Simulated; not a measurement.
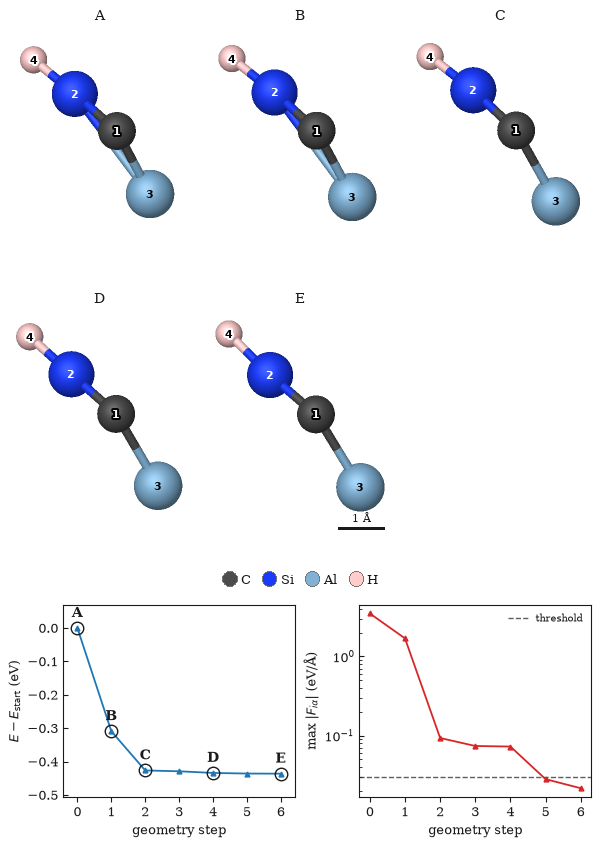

Frames of a relaxation of CHAlSi, marked on the history of the run. The picture is a ball-and-stick view, seen from a free direction.

Method: RKS PBE-D4/def2-SVP.

Input file:
```yaml
crystal:
  periodic: [false, false, false]
  atoms:
    - {symbol: C, position_ang: [0.297250, 0.598364, 1.012938]}
    - {symbol: Si, position_ang: [0.741677, -0.868676, 1.726153]}
    - {symbol: Al, position_ang: [-0.259196, 0.219887, -0.631628]}
    - {symbol: H, position_ang: [1.260488, -1.977261, 2.446067]}
basis:
  gaussian: {orbitals: def2-SVP}
hamiltonian: {xc: pbe, dispersion: d4}
relax: {f_tol: 0.03, max_steps: 250}
```

Command:
```bash
dft run in.yaml --threads 2 --pin off --events-out ev --progress --plain --max-ram 4352MiB
```

What happens along the run?

The energy falls by 0.436 eV in 6 geometry steps. Largest force component: 3.5 eV/Å at the start, 0.022 eV/Å at the end. The atom that moves furthest after the best rigid fit is Al3 (0.36 Å). Largest moves by element: Al 0.36 Å, H 0.22 Å, C 0.16 Å, Si 0.11 Å. Near-neighbour distances that change, for instance: Si2–Al3 2.783 → 3.218 Å, C1–Al3 1.777 → 1.952 Å, Si2–H4 1.420 → 1.506 Å, C1–Si2 1.691 → 1.666 Å. Bond angles that change, for instance: Si2–C1–Al3 106.7° → 125.5°, C1–Si2–H4 170.9° → 173.6°. The run took 6.5 s on 2 threads of Arm Neoverse V1 (shared host). From step 0 to 1: Al3 moves most (0.08 Å), energy −0.309 eV. From step 1 to 2: Al3 moves most (0.13 Å), energy −0.117 eV. From step 2 to 4: Al3 moves most (0.09 Å), energy −0.007 eV. From step 4 to 6: Al3 moves most (0.09 Å), energy −0.002 eV.

```json
{"step": "0", "E − E(0), eV": "0.0000", "largest force component, eV/Å": "3.4946"}
{"step": "1", "E − E(0), eV": "-0.3090", "largest force component, eV/Å": "1.6937"}
{"step": "2", "E − E(0), eV": "-0.4264", "largest force component, eV/Å": "0.0933"}
{"step": "3", "E − E(0), eV": "-0.4289", "largest force component, eV/Å": "0.0740"}
{"step": "4", "E − E(0), eV": "-0.4338", "largest force component, eV/Å": "0.0727"}
{"step": "5", "E − E(0), eV": "-0.4357", "largest force component, eV/Å": "0.0282"}
{"step": "6", "E − E(0), eV": "-0.4360", "largest force component, eV/Å": "0.0216"}
```
